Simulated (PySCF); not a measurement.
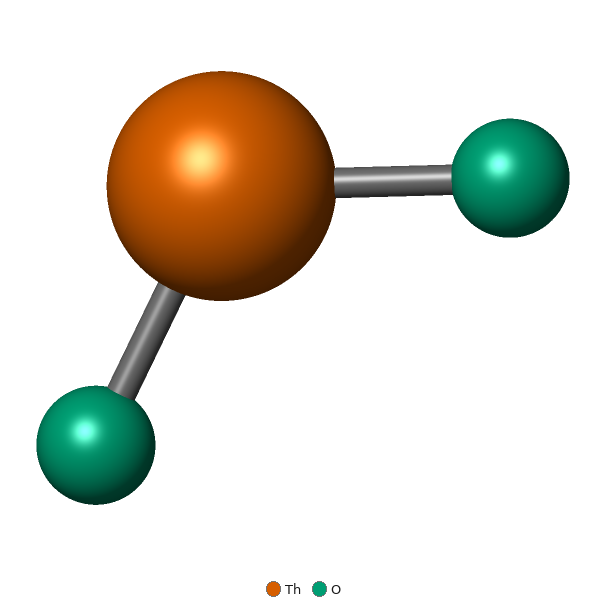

The species is neutral and a spin singlet. The computed structure is the end point of a PBE/RSC97/def2-TZVP with core potentials optimisation.

Count the atoms of each element.

ThO2, 3 atoms: 1 thorium and 2 oxygen.

Which point group does it belong to?

C2v.

Count the bonded pairs by element.

2 O–Th. Sticks follow a distance rule.

The parts below concern this one geometry. Atoms keep their numbers from picture to picture.

Shape

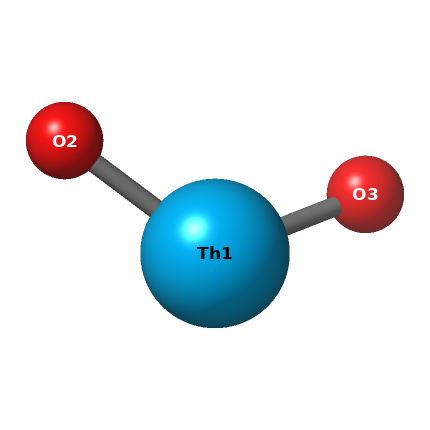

Atoms carry their numbers in the input.

What are the angles O2–Th1–O3?

| angle | degrees |
| --- | --- |
| O2–Th1–O3 | 117.6 |

Bond orders

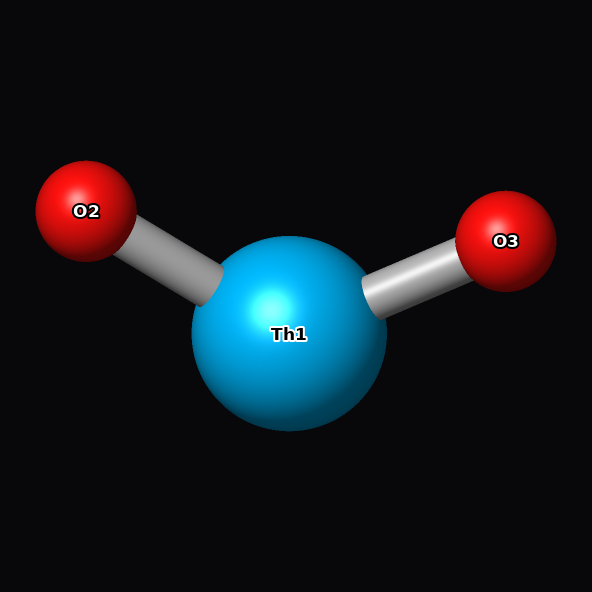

The thickness of each stick grows with its Mayer bond order. Level of theory: PBE/RSC97/def2-TZVP, core potentials on Th (PySCF 2.14.0).

List the Mayer bond orders of Th1–O2 (one bond of each equivalent set).

| bond | Mayer order | length (Å) |
| --- | --- | --- |
| Th1–O2 | 2.10 | 1.902 |

Dipole moment

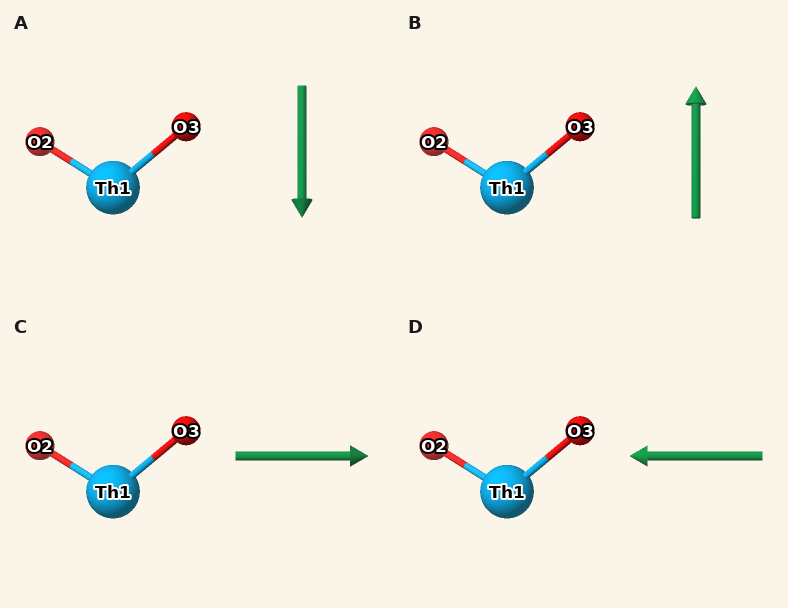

The same molecule four times, each with an arrow. Method: RKS-based PBE, Th Stuttgart RSC 1997 with ECP60, O def2-TZVP; scalar-relativistic core potentials; density fitting (PySCF 2.14.0).

Which arrow points along the dipole moment, from the negative to the positive end?

A. The dipole moment is 6.36 D; it points from the side of O2, O3 to the side of Th1 (the outermost atoms at the two ends).

Charges

The questions are on atomic polar tensor charges. Properties computed with RKS-based PBE, Th Stuttgart RSC 1997 with ECP60, O def2-TZVP; scalar-relativistic core potentials; density fitting (PySCF 2.14.0).

Give the atomic polar tensor charges atom by atom.

```
atom  value (e)
 Th1       1.99
  O2      −0.99
  O3      −0.99
```

The search tried a few shapes and spins; others may lie lower.

The PySCF run behind this (3 atoms in its input) took 54 s of wall time on 4 threads of Arm Neoverse V2. The host was shared, so the time is rough.
